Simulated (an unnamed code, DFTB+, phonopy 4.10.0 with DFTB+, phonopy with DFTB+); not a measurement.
# AgB (Pm-3m): a ladder of cost for phonons, part 2 of 3

Aim: how near do cheap force models come to DFT for the phonons of AgB (Pm-3m)?

unnamed code; DFT PBE, scalar-relativistic, plane waves, PAW (first level; the others are named where they enter).

So far. Step 4 (Relaxing the cell and atoms): Little changed from the start: no atom moved by 0.005 Å and no cell edge by 0.1 %. Step 5 (Tight relaxation): The pressure is down to 0.008 GPa, small enough for phonons.

The structure was built from a prototype and need not be the compound's stable phase.

## 6. Linear response in the unnamed code

Linear response needs no supercell and no finite shift, so it serves as the reference.

Contents of input.yaml:

```yaml
crystal:
  lattice:
    - [2.9127110487, 0.0, 0.0]
    - [0.0, 2.9127110487, 0.0]
    - [0.0, 0.0, 2.9127110487]
  atoms:
    - { symbol: B, position: [0.5, 0.5, 0.5] }
    - { symbol: Ag, position: [0.0, 0.0, 0.0] }
kpoints:
  mp_grid: { grid: [12, 12, 12] }
hamiltonian:
  xc: pbe
scf:
  occupations: { method: methfessel_paxton, width: 0.15 }
output:
  eigenvalues: true
phonons:
  method: dfpt
  qmesh: [3, 3, 3]
  temperatures: { t_max: 1000, t_step: 50 }
  qpath:
    path:
      - [[0.0, 0.0, 0.0], [0.0, 0.5, 0.0], [0.5, 0.5, 0.0], [0.0, 0.0, 0.0], [0.5, 0.5, 0.5], [0.0, 0.5, 0.0]]
      - [[0.5, 0.5, 0.5], [0.5, 0.5, 0.0]]
    npoints: 12
```

On the command line:

```
$ dft run input.yaml --threads 2 --pin off --max-ram 5120MiB --backend cpu --events-out ev --progress --plain --runs-dir out
```

Numbers of over 12 decimals in the logs are rounded to 6 here.

The log of the run:

```text
[...]
Crystal: 2 atoms, lattice volume = 24.711 Å³
Basis set: ecut = 420 eV, 461 PW (Γ), exchange–correlation on 40×40×40 points (8 copies of the dense FFT grid, shifted against one another)
Bands: 15, of which v1, the nominal top of the filled ones, is band 11 counted from 1 (10 counted from 0)
Symmetry: 48 space group operations
k-points: 84 of 1728
[...]
SCF iter   1: F=—  HF=-7743.708379 eV  |F-HF|=—  |Δ(HF+E_count)|=         —  Δρ=1.85e-3  dr2=5.99e-4  ethr=1.77e-3  ⟨swp⟩=4.1  Hψ=5510  notcnv=0
[...]
SCF iter   7: F=-7743.708644 eV  HF=-7743.708644 eV  |F-HF|=2.73e-12  |Δ(HF+E_count)|=  3.55e-11  S|Δr|=    0.00e0  Δρ=2.00e-8  dr2=5.06e-14  ethr=1.00e-12  ⟨swp⟩=5.0  Hψ=4829  notcnv=0
SCF 1 converged in 7 iterations: F = -7743.708644 eV  dr2 = 5.06e-14
[...]
SCF iter   2: F=-7743.708644 eV  HF=-7743.708644 eV  |F-HF|=1.82e-12  |Δ(HF+E_count)|=  1.65e-10  S|Δr|=    0.00e0  Δρ=9.29e-8  dr2=2.09e-12  ethr=1.00e-12  ⟨swp⟩=4.6  Hψ=4576  notcnv=0
SCF 2 converged in 2 iterations: F = -7743.708644 eV  dr2 = 2.09e-12
phonons: the bands overlap, so this run is a metal and interpolates without the dipole-dipole term. If the crystal is really an insulator or semiconductor, its LO-TO splitting is missing
NSCF: frozen V_eff on 84 k-points
[...]
DFPT response loops at q = (0, 0, 0) (fractional): preconditioner auto → Kerker (q_TF=auto, 2.676 Å⁻¹) (partly filled bands, converged f_vac=0.000); β = 1.00, the filter's whole step (`scf.mixing.beta` (0.50) is not read by the response loops under this deck's `scf.mixing.preconditioner`; to damp them name `kerker` or `kerker_dos`, under which they read `scf.mixing.beta`, and type it under 1.00, their step now; both keys bind the ground state too); Broyden in place of MSR1
[...]
SCF converged after 7 iterations
[...]
Free energy (F): -7743.708644 eV
[...]
Internal energy: -7743.710371 eV  (E = F + TS)
E sigma→0 (E₀):  -7743.709076 eV
Entropy (-TS):   0.001727 eV (0.864 meV/atom)
Fermi energy:    15.675500 eV
[...]
--- Band table (eV; the first three rows and the last of 84) ---
  k-point 0: bands = [... 7 lower, 11.0958, 11.0958, 11.0958, 17.4635, 17.4635, 17.4635, 23.7394, 27.7154]
  k-point 1: bands = [... 7 lower, 11.0041, 11.0041, 11.1019, 16.9692, 17.6387, 17.6387, 23.9677, 27.6295]
  k-point 2: bands = [... 7 lower, 10.7706, 10.7706, 11.1186, 15.8421, 18.1174, 18.1174, 24.3742, 27.3911]
  k-point 83: bands = [... 7 lower, 11.8727, 11.8727, 12.8909, 18.0691, 18.0691, 18.0691, 19.9467, 19.9467]
--- Phonons (Γ-DFPT): 2 representative perturbations + reference (Σ response iterations 7) ---
  ASR residual: 2.982e-6 → 0.000e0 eV/Å²; symmetrization residual: 2.692e-7 eV/Å²
  ASR residual per site (eV/Å²): 2.82e-7 2.98e-6
  Γ frequencies (cm⁻¹): 0.00 0.00 0.00 136.54 136.54 136.54
--- Phonons (arbitrary-q DFPT): 4 irreducible q on the 3×3×3 mesh ---
  q = [0.0000, 0.0000, 0.0000] (star 1, of the zone-centre solve; hermiticity 7.99e-7, symmetrization 6.78e-12): -0.00 -0.00 0.00 136.54 136.54 136.54
  q = [0.0000, 0.0000, 0.3333] (star 6, 4 solved perturbations in 1848 linear systems a pass and spin channel, the states on 588 of 1728 k-point pairs; hermiticity 9.15e-8, symmetrization 3.87e-11): -29.23 -29.23 131.64 157.00 157.00 192.08
[...]
q = [0.3333, 0.3333, 0.3333] (star 8, 2 solved perturbations on 936 of 1728 k-point pairs; hermiticity 1.66e-7, symmetrization 3.48e-13): -82.41 -82.41 91.76 152.61 152.61 216.69
  sum rule: each row above includes the acoustic sum rule's correction from the zone centre's row sums; it moved no ω² by more than (0.09 cm⁻¹)²
  mesh force constants: q→R imaginary residual 1.83e-16; ASR residual 2.982e-6 → 0.000e0 eV/Å²; symmetrization residual 3.553e-15 eV/Å²
  interpolated dispersion: 74 rows × 6 modes
  density of states and harmonic sums: on the 21×21×21 q-mesh, interpolated from the force constants of a 3×3×3 supercell (no non-analytic term)
  largest difference from the sums on the solved wave vectors: F 1.20e-1 eV, S 1.53e-4 and C_V 3.83e-5 eV/K
  zero-point energy: 0.041079 eV/cell   skipped modes (ω ≤ 0): 374, of them read as no rigid motion or as one in doubt: 371 (1.212e0 modes/cell left out, lowest -86.08 cm⁻¹)   left out of the sums: 2.02e-1 of the cell's modes: C_V's classical limit lies that fraction below 3 k_B per atom; for a crystal, a wire or a layer, F and S can be off by more, and a phonons.interpolated_qmesh denser along its periods is the remedy for the sampling
```

It took 2.9 min on 2 threads of AMD EPYC 7R43, shared host; peak memory 1.2 GiB; 5.6 min of CPU time.

Numbers from this step:

```
sum-rule residual before enforcement                               : 2.98e-6 eV/Å²
lowest frequency on the path                                       : -82.41 cm⁻¹
share of modes beyond 3i cm⁻¹ on the dense interpolated mesh       : 0.1995
highest optical zone-centre mode (no LO-TO term)                   : 136.5 cm⁻¹
lowest optical zone-centre mode                                    : 136.5 cm⁻¹
lowest mode on the q mesh (acoustic ones at the zone centre apart) : -82.41 cm⁻¹
```

Frequencies (cm⁻¹) at each irreducible wavevector; negative means imaginary. Frequencies by wavevector:

| q (fractions) | star | mode 1 | mode 2 | mode 3 | mode 4 | mode 5 | mode 6 |
| --- | --- | --- | --- | --- | --- | --- | --- |
| 0 0 0 | 1 | 0 | 0 | 0 | 136.5 | 136.5 | 136.5 |
| 0 0 0.3333 | 6 | -29.23 | -29.23 | 131.6 | 157 | 157 | 192.1 |
| 0 0.3333 0.3333 | 12 | -58.14 | 46.45 | 112.7 | 186.1 | 187.8 | 204.9 |
| 0.3333 0.3333 0.3333 | 8 | -82.41 | -82.41 | 91.76 | 152.6 | 152.6 | 216.7 |

No LO-TO term; unit eigenvectors of the mass-weighted matrix. The modes at Γ (shares of kinetic energy by element, %):

| mode | frequency (cm⁻¹) | symmetry | B % | Ag % |
| --- | --- | --- | --- | --- |
| 1 | 0.0 | T1u | 9 | 91 |
| 2 | 0.0 | T1u | 9 | 91 |
| 3 | 0.0 | T1u | 9 | 91 |
| 4 | 136.5 | T1u | 91 | 9 |
| 5 | 136.5 | T1u | 91 | 9 |
| 6 | 136.5 | T1u | 91 | 9 |

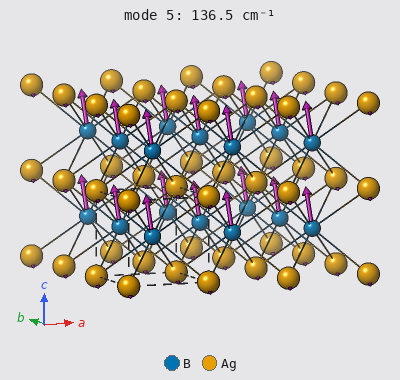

Displacement patterns of mode 5 at Γ; arrows are exaggerated. 3×3×2 cells are drawn. Some periodic images of atoms are drawn too.

The lowest mode on the 3×3×3 mesh, acoustic ones at Γ apart, is imaginary, 82i cm⁻¹.

## 7. Forces on displaced supercells, DFTB+ GFN1-xTB

Moving one atom of a 3×3×3 supercell by 0.01 Å and reading all forces gives a row of force constants; symmetry keeps the number of cells small. Extended tight binding keeps a minimal basis and fitted matrix elements, to save cost against DFT; its parameters were fitted to molecules.

This step: GFN1-xTB tight binding, periodic (DFTB+ 25.1).

Contents of forces.py:

```python
import os
import numpy as np
from ase.io import read, write
from ase.units import Rydberg
from ase.calculators.dftb import Dftb
from glob import glob

def calculator(label):
    return Dftb(label=label, directory=label, kpts={'size': (4, 4, 4), 'gamma': True}, Hamiltonian_='xTB', Hamiltonian_Method='GFN1-xTB', Hamiltonian_SCCTolerance=1e-8, Hamiltonian_MaxSCCIterations=200, Hamiltonian_Filling='Fermi { Temperature [K] = 1160 }', Hamiltonian_Mixer='Broyden { MixingParameter = 0.1 }')

forces = []
for name in sorted(glob('POSCAR-*')):
    atoms = read(name, format='vasp')
    atoms.calc = calculator(name.replace('POSCAR', 'disp'))
    forces.append(atoms.get_forces())
    print(name, 'energy', round(atoms.get_potential_energy(), 6), 'eV  largest force', round(float(abs(forces[-1]).max()), 5), 'eV/A', flush=True)
np.save('forces.npy', np.array(forces))
```

Contents of POSCAR:

```
B  Ag
 1.0000000000000000
     2.9127110487276955   -0.0000000000000000    0.0000000000000000
    -0.0000000000000000    2.9127110487276955    0.0000000000000000
     0.0000000000000000    0.0000000000000000    2.9127110487276955
 B   Ag 
   1   1
Direct
  0.4999999999999999  0.4999999999999999  0.4999999999999999
  0.0000000000000000 -0.0000000000000000  0.0000000000000000
```

Contents of displace.py:

```python
import phonopy
from phonopy.interface.calculator import read_crystal_structure, write_supercells_with_displacements
cell, info = read_crystal_structure('POSCAR', interface_mode='vasp')
ph = phonopy.Phonopy(cell, supercell_matrix=[3, 3, 3], primitive_matrix='P')
ph.generate_displacements(distance=0.01)
write_supercells_with_displacements('vasp', ph.supercell, ph.supercells_with_displacements)
ph.save('phonopy_disp.yaml')
print(len(ph.supercells_with_displacements), 'displaced supercells of', len(ph.supercell), 'atoms')
```

On the command line:

```
$ python displace.py
$ OMP_NUM_THREADS=2 python forces.py
```

The log of the run:

```text
POSCAR-001 energy -3810.051461 eV  largest force 0.01036 eV/A
POSCAR-002 energy -3810.051204 eV  largest force 0.04031 eV/A
```

The largest force components lie between 0.010 and 0.040 eV/Å.

## 8. Force constants by phonopy, DFTB+ GFN1-xTB

Forces over shifts give the constants, symmetry fills in the rest, and the drift of the forces is removed so that the acoustic modes vanish at Γ. Only wavevectors that fit the supercell are exact.

Contents of phonons.py:

```python
import numpy as np
import phonopy

ph = phonopy.load('phonopy_disp.yaml', produce_fc=False, is_nac=False)
f = np.load('forces.npy')
ph.forces = f - f.mean(axis=1, keepdims=True)
ph.produce_force_constants()
ph.symmetrize_force_constants()
ph.run_mesh([3, 3, 3], is_gamma_center=True)
m = ph.get_mesh_dict()
for q, w, x in zip(m['qpoints'], m['weights'], m['frequencies']):
    print('q', np.round(q, 4), 'weight', w, 'THz', np.round(x, 3))
ph.run_mesh([15, 15, 15], is_gamma_center=True)
ph.run_thermal_properties(temperatures=[100, 300], cutoff_frequency=0.05)
for t, F, S, C in zip(*ph.thermal_properties.thermal_properties):
    print(f'T {t:.0f} K  F {F:.3f} kJ/mol  S {S:.3f} J/K/mol  Cv {C:.3f} J/K/mol')
```

On the command line:

```
$ python phonons.py
```

The log of the run:

```text
<dir> DeprecationWarning: get_mesh_dict() is deprecated. Use the mesh property to access the Mesh result object; its qpoints, weights, frequencies, eigenvectors, and group_velocities attributes replace the dict keys.
  m = ph.get_mesh_dict()
q [0. 0. 0.] weight 1 THz [-1.693 -1.693 -1.693 -0.     0.     0.   ]
q [0.3333 0.     0.    ] weight 6 THz [-4.654 -3.812 -3.812 -1.288 -1.288  4.449]
q [0.3333 0.3333 0.    ] weight 12 THz [-5.505 -4.645 -3.897 -0.976  3.82   4.251]
q [0.3333 0.3333 0.3333] weight 8 THz [-6.516 -6.516 -4.805  3.562  3.562  4.207]
T 100 K  F 0.911 kJ/mol  S 16.509 J/K/mol  Cv 16.854 J/K/mol
T 300 K  F -4.816 kJ/mol  S 37.572 J/K/mol  Cv 20.439 J/K/mol
```

Worked out from the results:

```yaml
share_of_modes_beyond_3i_cm_minus1_on_the_dense_interpolated_mesh: 0.5746
lowest_frequency_on_the_path: -237.3 cm⁻¹
highest_optical_zone_centre_mode_no_lo_to_term: -56.47 cm⁻¹
lowest_optical_zone_centre_mode: -56.47 cm⁻¹
lowest_mode_on_the_q_mesh_acoustic_ones_at_the_zone_centre_apart: -217.4 cm⁻¹
```

No LO-TO term; unit eigenvectors of the mass-weighted matrix. The modes at Γ (shares of kinetic energy by element, %) (negative means imaginary):

| mode | frequency (cm⁻¹) | symmetry | B % | Ag % |
| --- | --- | --- | --- | --- |
| 1 | -56.5 | T1u | 91 | 9 |
| 2 | -56.5 | T1u | 91 | 9 |
| 3 | -56.5 | T1u | 91 | 9 |
| 4 | 0.0 | T1u | 9 | 91 |
| 5 | 0.0 | T1u | 9 | 91 |
| 6 | 0.0 | T1u | 9 | 91 |

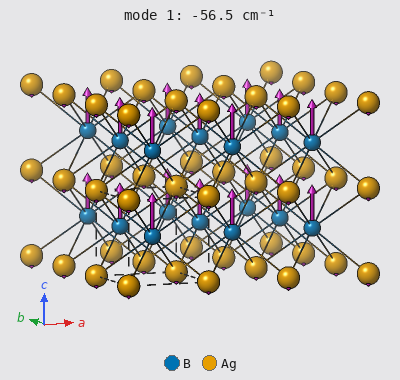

Displacement patterns of mode 1 at Γ; arrows are exaggerated. 3×3×2 cells are drawn. Some periodic images of atoms are drawn too.

Frequencies (cm⁻¹) at each irreducible wavevector; negative means imaginary. Frequencies by wavevector:

| q (fractions) | star | mode 1 | mode 2 | mode 3 | mode 4 | mode 5 | mode 6 |
| --- | --- | --- | --- | --- | --- | --- | --- |
| 0 0 0 | 1 | -56.47 | -56.47 | -56.47 | 0 | 0 | 0 |
| 0.3333 0 0 | 6 | -155.2 | -127.1 | -127.1 | -42.97 | -42.97 | 148.4 |
| 0.3333 0.3333 0 | 12 | -183.6 | -154.9 | -130 | -32.54 | 127.4 | 141.8 |
| 0.3333 0.3333 0.3333 | 8 | -217.4 | -217.4 | -160.3 | 118.8 | 118.8 | 140.3 |

Phonopy, no LO-TO term. The phonon branches at the labelled points (cm⁻¹):

| point | branch 1 | branch 2 | branch 3 | branch 4 | branch 5 | branch 6 |
| --- | --- | --- | --- | --- | --- | --- |
| Γ | -56 | -56 | -56 | 0 | 0 | 0 |
| X | -175 | -143 | -143 | -50 | -50 | 170 |
| M | -183 | -183 | -127 | -15 | 151 | 151 |
| Γ | -56 | -56 | -56 | 0 | 0 | 0 |
| R | -237 | -237 | -237 | 130 | 130 | 130 |
| X | -175 | -143 | -143 | -50 | -50 | 170 |
| jump to R | -237 | -237 | -237 | 130 | 130 | 130 |
| M | -183 | -183 | -127 | -15 | 151 | 151 |

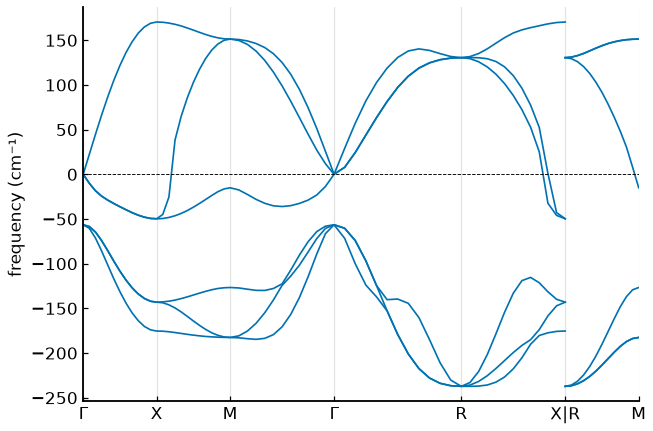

Phonon branches along the path.

The phonon density of states has structure finer than the step of the table below, so its rows give means over 25 cm⁻¹, whole bins alone (the curve runs from -247 to 185 cm⁻¹). Peaks (cm⁻¹: height): Ag -35.1: 0.0163, 35.5: 0.0189, 62.7: 0.0225, 89.9: 0.0169, 108.9: 0.0249, 125.2: 0.0289, 149.6: 0.0363; B -181.9: 0.0381, -130.2: 0.0437.

Phonopy on the run's constants, 19x19x19 mesh, Gaussian sigma 3.1 cm-1. The phonon density of states by wavenumber; means over each step; values in 1/cm⁻¹/cell:

| wavenumber (cm⁻¹) | Ag | B |
| --- | --- | --- |
| -225 | 1.3e-4 | 0.0102 |
| -200 | 5.5e-4 | 0.0191 |
| -175 | 9.5e-4 | 0.0293 |
| -150 | 6.5e-4 | 0.0190 |
| -125 | 8.6e-4 | 0.0300 |
| -100 | 1.2e-4 | 0.00618 |
| -75 | 2.5e-5 | 0.00245 |
| -50 | 0.00425 | 2.5e-4 |
| -25 | 0.0125 | 6.9e-5 |
| 0 | 0.00182 | 9.5e-6 |
| 25 | 0.00880 | 1.1e-4 |
| 50 | 0.00937 | 1.5e-4 |
| 75 | 0.0122 | 3.1e-4 |
| 100 | 0.0152 | 5.0e-4 |
| 125 | 0.0196 | 6.8e-4 |
| 150 | 0.0296 | 0.00136 |

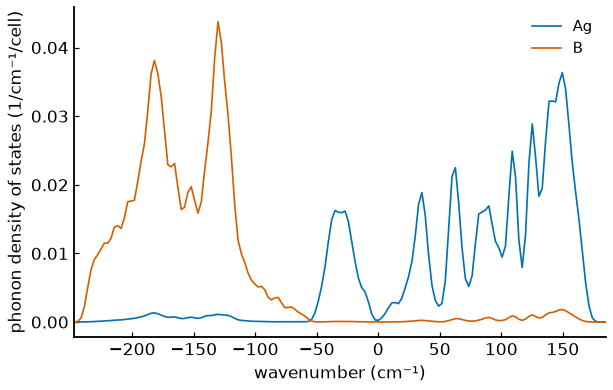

Phonon density of states, plotted against wavenumber.

The thermal lines of the log leave the imaginary modes out and are not taken as results.

The top of the spectrum, reached at another wavevector, goes from 241 cm⁻¹ in the first level to 170 cm⁻¹ in the same cell, which was relaxed with PBE and not with GFN1-xTB.

## 9. The two compared: unnamed-code PBE and DFTB+ GFN1-xTB

Modes are matched by rank at each shared wavevector, so modes of unlike symmetry can be paired where their order differs.

Worked out from the results:

| Item | Value |
| --- | --- |
| root-mean-square difference | 164.0 cm⁻¹ |
| largest difference | 258.8 cm⁻¹ |
| root-mean-square difference on the path | 156.3 cm⁻¹ |
| largest difference on the path | 312.7 cm⁻¹ |

The 12 of 21 modes that differ most. Frequencies side by side:

| q (reciprocal lattice) | mode | unnamed-code PBE (cm⁻¹) | DFTB+ GFN1-xTB (cm⁻¹) |
| --- | --- | --- | --- |
| 0 0 0 | 4 | 136.5 | -56.47 |
| 0 0 0 | 5 | 136.5 | -56.47 |
| 0 0 0 | 6 | 136.5 | -56.47 |
| 0 0 0.3333 | 3 | 131.6 | -127.1 |
| 0 0 0.3333 | 4 | 157 | -42.97 |
| 0 0 0.3333 | 5 | 157 | -42.97 |
| 0 0.3333 0.3333 | 2 | 46.45 | -154.9 |
| 0 0.3333 0.3333 | 3 | 112.7 | -130 |
| 0 0.3333 0.3333 | 4 | 186.1 | -32.54 |
| 0.3333 0.3333 0.3333 | 1 | -82.41 | -217.4 |
| 0.3333 0.3333 0.3333 | 2 | -82.41 | -217.4 |
| 0.3333 0.3333 0.3333 | 3 | 91.76 | -160.3 |

Lines: unnamed-code PBE. The phonon branches at the labelled points (cm⁻¹):

| point | branch 1 | branch 2 | branch 3 | branch 4 | branch 5 | branch 6 |
| --- | --- | --- | --- | --- | --- | --- |
| Γ | 0 | 0 | 0 | 136 | 136 | 136 |
| X | 8 | 8 | 151 | 160 | 160 | 208 |
| M | 48 | 48 | 63 | 204 | 204 | 209 |
| Γ | 0 | 0 | 0 | 136 | 136 | 136 |
| R | -74 | -74 | -74 | 129 | 129 | 129 |
| X | 8 | 8 | 151 | 160 | 160 | 208 |
| R | -74 | -74 | -74 | 129 | 129 | 129 |
| M | 48 | 48 | 63 | 204 | 204 | 209 |

The same for DFTB+ GFN1-xTB:

(Unchanged from step 8.)

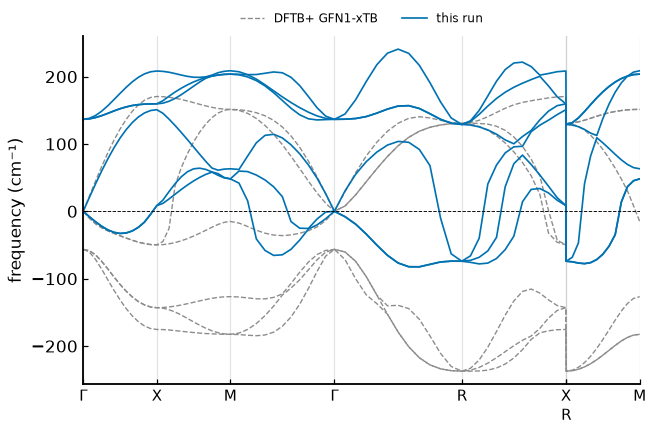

Phonon branches along the path; dashed: DFTB+ GFN1-xTB.

Differences on the mesh leave out the acoustic modes at Γ and count each listed wavevector once.

The largest difference on the solved modes is 258.8 cm⁻¹, 108 % of the first level's highest frequency, between 132 and 127i cm⁻¹ as paired by rank.

## 10. The level's own cell, DFTB+ GFN1-xTB

A level has its own equilibrium cell, which is sought here. 

Contents of relax.py:

```python
import os
import numpy as np
from ase.io import read, write
from ase.units import Rydberg
from ase.calculators.dftb import Dftb
from ase.constraints import FixSymmetry
from ase.optimize import BFGS
from ase.filters import FrechetCellFilter

def calculator(label):
    return Dftb(label=label, directory=label, kpts={'size': (12, 12, 12), 'gamma': True}, Hamiltonian_='xTB', Hamiltonian_Method='GFN1-xTB', Hamiltonian_SCCTolerance=1e-8, Hamiltonian_MaxSCCIterations=200, Hamiltonian_Filling='Fermi { Temperature [K] = 1160 }', Hamiltonian_Mixer='Broyden { MixingParameter = 0.1 }')

atoms = read('POSCAR')
atoms.set_constraint(FixSymmetry(atoms))
atoms.calc = calculator('relax')
opt = BFGS(FrechetCellFilter(atoms), trajectory='relax.traj')
if not opt.run(fmax=0.002, steps=60):
    raise RuntimeError('relaxation not converged')
print('cell', atoms.cell.cellpar().round(4), 'volume per atom', round(atoms.get_volume() / len(atoms), 4))
atoms.set_constraint()
if not os.environ.get('OMPI_COMM_WORLD_RANK', '0').strip('0'):
    write('POSCAR_relaxed', atoms, format='vasp', direct=True, parallel=False)
```

POSCAR is that of step 7.

On the command line:

```
$ OMP_NUM_THREADS=2 python relax.py
```

The log of the run:

```text
[clock times left out]
Step          Energy          fmax
BFGS:    0     -141.113015        0.968514
BFGS:    1     -141.146450        0.716742
BFGS:    2     -141.198194        0.291192
BFGS:    3     -141.187707        0.339094
BFGS:    4     -141.199382        0.108126
BFGS:    5     -141.200625        0.074359
BFGS:    6     -141.200570        0.011311
BFGS:    7     -141.200617        0.001003
cell [ 3.0034  3.0034  3.0034 90.     90.     90.    ] volume per atom 13.5453
```

Hardware: 2 threads.

The steps of the relaxation:

| step | energy less that of the first step (eV) | volume (Å³) |
| --- | --- | --- |
| 1 | 0.0000 | 24.71 |
| 2 | -0.0334 | 25.23 |
| 3 | -0.0852 | 26.76 |
| 4 | -0.0747 | 27.87 |
| 5 | -0.0864 | 27.27 |
| 6 | -0.0876 | 26.99 |
| 7 | -0.0876 | 27.11 |
| 8 | -0.0876 | 27.09 |

| conventional cell, symmetrised | before | after | change |
| --- | --- | --- | --- |
| a (Å) | 2.913 | 3.003 | +3.1 % |
| b (Å) | 2.913 | 3.003 | +3.1 % |
| c (Å) | 2.913 | 3.003 | +3.1 % |
| volume (Å³/atom) | 12.36 | 13.55 | +9.6 % |

The relaxed structure:

```xyz
2
Lattice="3.0034 0.0000 0.0000 0.0000 3.0034 0.0000 0.0000 0.0000 3.0034" Properties=species:S:1:pos:R:3 pbc="T T T"
B     1.5017    1.5017    1.5017
Ag    0.0000    0.0000    0.0000
```

Worked out from the results:

```yaml
volume_per_atom: 13.55 Å³
```

Its volume is 9.6 % above that of the first level.

## 11. Forces on displaced supercells, DFTB+ GFN1-xTB (own cell)

forces.py is that of step 7.

Contents of POSCAR:

```
B  Ag
 1.0000000000000000
     3.0033504000000000    0.0000000000000000    0.0000000000000000
     0.0000000000000000    3.0033504000000000    0.0000000000000000
     0.0000000000000000    0.0000000000000000    3.0033504000000000
 B   Ag 
   1   1
Direct
  0.5000000000000000  0.5000000000000000  0.5000000000000000
  0.0000000000000000  0.0000000000000000  0.0000000000000000
```

displace.py is that of step 7.

On the command line:

```
$ python displace.py
$ OMP_NUM_THREADS=2 python forces.py
```

The log of the run:

```text
POSCAR-001 energy -3812.416744 eV  largest force 0.01692 eV/A
POSCAR-002 energy -3812.416517 eV  largest force 0.028 eV/A
```

The largest force components lie between 0.017 and 0.028 eV/Å.

[end of part 2 of 3]

[Host names and launcher messages were left out of these logs when they were recorded.]

[Logs are printed without paths, hosts, clocks, repeated set-up lines and the standing remarks that a program may print on its own settings, such as how far it seeks lower states.]

[Hosts, paths, dates, database ids (printed as entryN), source tags and the programs' standing remarks are cut or masked in the printed files.]
